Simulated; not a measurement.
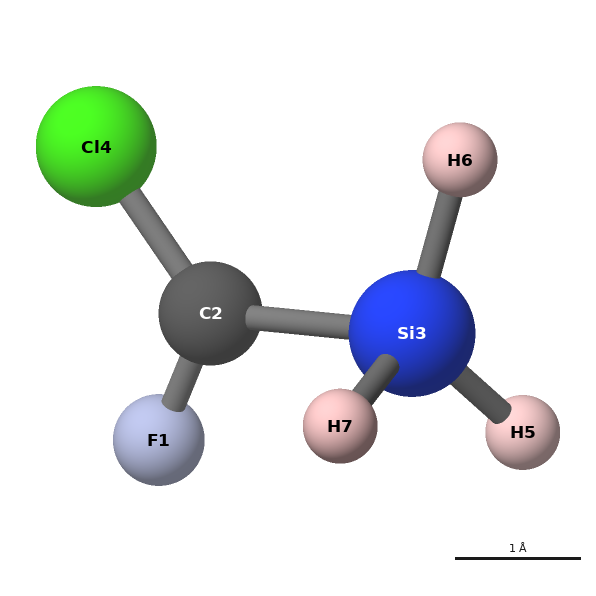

The view is orthographic, and the bar gives the scale. State: charge +1, singlet. The computed structure is the end point of a PBE0-D4/def2-TZVP optimisation. No frequency run is at hand to confirm it as a minimum.

Reconstruct the coordinates (Å) as seen: x to the right, y up, z towards the viewer, origin at the mean of the atomic positions.

```xyz
7
CH3ClFSi
F   -1.25  -0.95  -1.22
C   -0.83   0.07  -0.59
Si   0.78  -0.09   0.50
Cl  -1.75   1.41  -0.74
H    1.67  -0.89  -0.37
H    1.17   1.30   0.78
H    0.21  -0.84   1.65
```

The PBE0-D4/def2-TZVP run behind this (7 atoms in its input) took 68 s on 2 threads of Arm Neoverse V1. The host was shared, so the time is rough. The program was a development build.
